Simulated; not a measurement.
**C₂H₁₀AlN: density, localisation and related maps**

```yaml
atoms:
  - { symbol: Al, position_ang: [-0.4405, -1.7361, 0.2821] }
  - { symbol: H, position_ang: [-1.6308, -1.7050, 1.3591] }
  - { symbol: H, position_ang: [-0.7807, -2.3305, -1.1700] }
  - { symbol: H, position_ang: [1.0505, -1.9554, 0.8374] }
  - { symbol: H, position_ang: [-1.2432, 0.4983, -0.5353] }
  - { symbol: N, position_ang: [-0.3258, 0.2552, -0.1712] }
  - { symbol: C, position_ang: [-0.0744, 1.0587, 1.0306] }
  - { symbol: C, position_ang: [0.6715, 0.5048, -1.2183] }
  - { symbol: H, position_ang: [0.8783, 0.7486, 1.4618] }
  - { symbol: H, position_ang: [-0.0326, 2.1269, 0.7970] }
  - { symbol: H, position_ang: [-0.8609, 0.8704, 1.7606] }
  - { symbol: H, position_ang: [0.4206, -0.0817, -2.1016] }
  - { symbol: H, position_ang: [1.6464, 0.1793, -0.8532] }
  - { symbol: H, position_ang: [0.7214, 1.5663, -1.4792] }
```

The reactant side of a reaction path; geometry: PBE0-D4/def2-TZVP.

Theory: RKS PBE0-D4/def2-TZVPP.

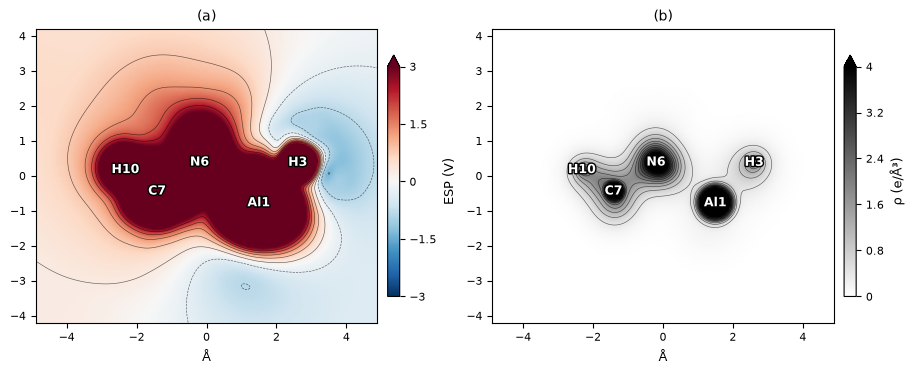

Figure 1. (a) molecular electrostatic potential; (b) electron density on the plane of atoms H3, Al1 and N6.

**Describe what can be read from this map.**

- The plane passes through Al, H, N and C nuclei.
- C–N (1.47 Å): ρ at the midpoint is about 1.9 e/Å³.
- Al–N (2.05 Å): ρ is about 0.51 e/Å³ halfway.
- C–H (1.09 Å): the density is about 2 e/Å³ at the midpoint.
- Al–H (1.61 Å): ρ is about 0.52 e/Å³ halfway.
- In this plane, outside the dense part of the molecule, the potential is most negative (−1.4 V) near H3.

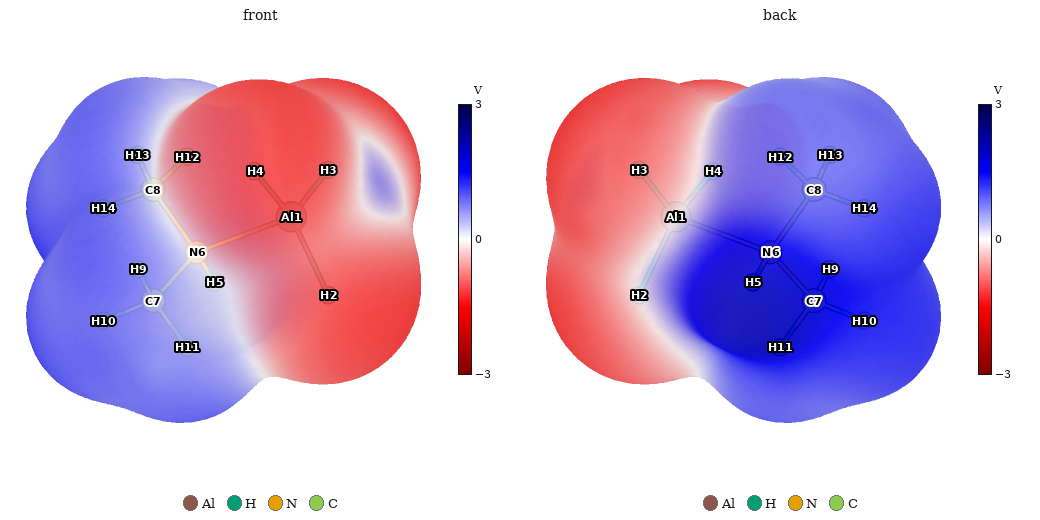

Figure 2. The electrostatic potential painted on the density surface at 0.001 e/bohr³, seen from the front and from behind; the colour scale runs from red (negative) to blue (positive).

**Describe the electrostatic potential map.**

The most negative region (about −1.1 V) lies over H2, H3 and H4, the most positive (about +2.0 V) over H5.

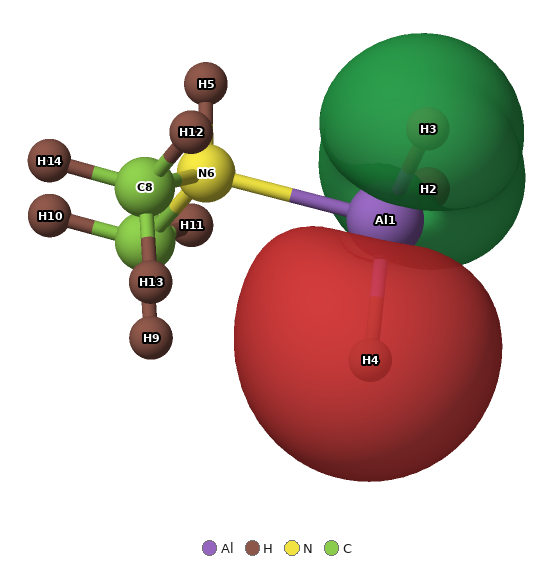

Figure 3. The HOMO−1 at ±0.08 Å⁻³ᐟ² (green and red are the two phases), seen from one side.

**Describe this orbital and give its energy.**

Its weight (Hirshfeld) is mainly on H4 (about 40 %), Al1 (about 35 %), H2 (about 10 %) and H3 (about 10 %). Its energy is −7.38 eV.

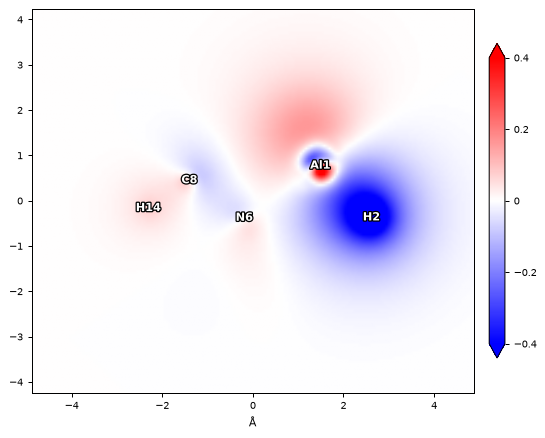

Figure 4. The HOMO on the plane of atoms Al1, N6 and C8 (values in Å⁻³ᐟ²; the overall sign is arbitrary).

**Where does this orbital lie, and at what energy?**

Its weight (Hirshfeld) is mainly on Al1 (about 35 %), H2 (about 30 %) and H3 (about 30 %). Its energy is −7.35 eV.

The PBE0-D4/def2-TZVPP run behind this (14 atoms in its input) needed 2.1 s on 4 threads of Intel Xeon Platinum 8488C. Command: `dft run in.yaml --threads 4 --pin off --events-out ev --progress --plain --max-ram 9574MiB`. The host was shared, so the time is rough. The program was a development build.
